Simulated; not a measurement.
## C(110) slab, H on both faces (180 atoms): a reference run and its variants

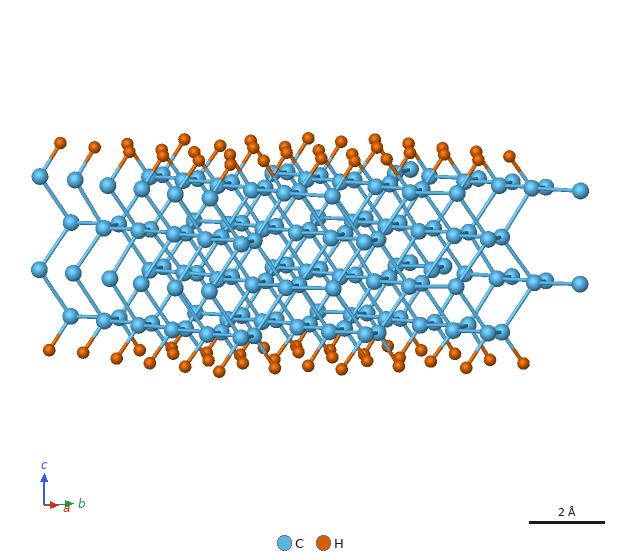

The cell (carbon blue, hydrogen orange). Some periodic images of atoms are drawn too.

The cell holds 180 atoms: 120 C and 60 H. Its edges and angles: a = 12.611 Å, b = 10.701 Å, c = 15.563 Å, α = 90.0°, β = 90.0°, γ = 90.0°. It derives from C (diamond-structure). Diamond-structure C (a = 3.567 Å), (110) slab of 4 atomic planes, 5 x 3 surface cells, H on the broken bonds of both faces, 10 Å of vacuum; displaced by a Gaussian of 0.02 Å. Regions: slab, 120 atoms (120 C); hydrogen, 60 atoms (60 H). Vacuum lies along c.

Geometry: as in the input.

Reference run: Kohn-Sham DFT, PBE+D3(BJ), PAW (set soft_2), plane waves, cutoff 420 eV, Γ point, fixed occupations.

```
r.m.s. force component                           : 1.025 eV/Å
gap (highest filled to lowest empty level) : 2.32 eV
SCF cycles                                       : 8
time                                             : 48 s on 4 threads of Arm Neoverse V2, shared host
```

Q: Estimate how much each variant changes the results, and its time and memory.
- support functions low
- functional r2SCAN+D3(BJ) (500 eV)
- isolated slab (cell lengthened by the program)
- cutoff 600 eV
- basis.ecutwfc = "400 eV"

Each row is set against the plane-wave reference (Kohn-Sham DFT, PBE+D3(BJ), PAW (set soft_2), plane waves; r.m.s. force component 1.03 eV/Å). Energies are set beside the reference only for runs with its functional, potentials and electron count. Times are for 4 threads of Arm Neoverse V2, shared host. The reference's time includes grids, which some other runs skip.

| run | Δ force, r.m.s. (meV/Å) | share of r.m.s. force (%) | Δ energy (meV/atom) | Δ gap (eV) | cycles | time | host memory (GiB) |
| --- | --- | --- | --- | --- | --- | --- | --- |
| reference | - | - | - | - | 8 | 48 s | 2.7 |
| support functions low | 4.35 | 0.424 | -3.75 | 9.0e-4 | 11 | 1.9 min | 3.7 |
| functional r2SCAN+D3(BJ) (500 eV) | 93.6 | 9.13 | - | 0.462 | 8 | 90 s | 5.7 |
| isolated slab (cell lengthened by the program) | 0.185 | 0.0181 | 0.318 | -0.0761 | 9 | 2 min | 5.5 |
| cutoff 600 eV | 3.72 | 0.363 | -3.24 | 0.0018 | 8 | 73 s | 4.2 |
| basis.ecutwfc = "400 eV" | 3.48 | 0.339 | 2.73 | -0.0022 | 8 | 42 s | 2.6 |

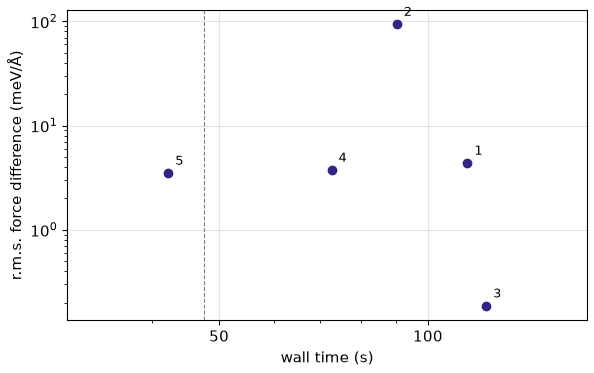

Force difference from the reference against wall time; the dashed line marks the reference's time. Points: 1 support functions low; 2 functional r2SCAN+D3(BJ) (500 eV); 3 isolated slab (cell lengthened by the program); 4 cutoff 600 eV; 5 basis.ecutwfc = "400 eV".

The change to functional r2SCAN+D3(BJ) (500 eV) moves the forces by 94 meV/Å r.m.s. (9.1 %). Among numerical settings the force difference runs from 3.5 meV/Å (basis.ecutwfc = "400 eV") to 4.3 meV/Å (support functions low). At 180 atoms the run with support functions low takes roughly 2.4 times the time of plane waves (whose run also made extra analyses, so the like-for-like ratio is larger), in 11 SCF cycles against 8. Differences between support functions and plane waves include what basis error the plane-wave run still has. 

[Logs are printed without paths, hosts, clocks, repeated set-up lines and the standing remarks that a program may print on its own settings, such as how far it seeks lower states.]

[Hosts, paths, dates, database ids (printed as entryN), source tags and the programs' standing remarks are cut or masked in the printed files.]
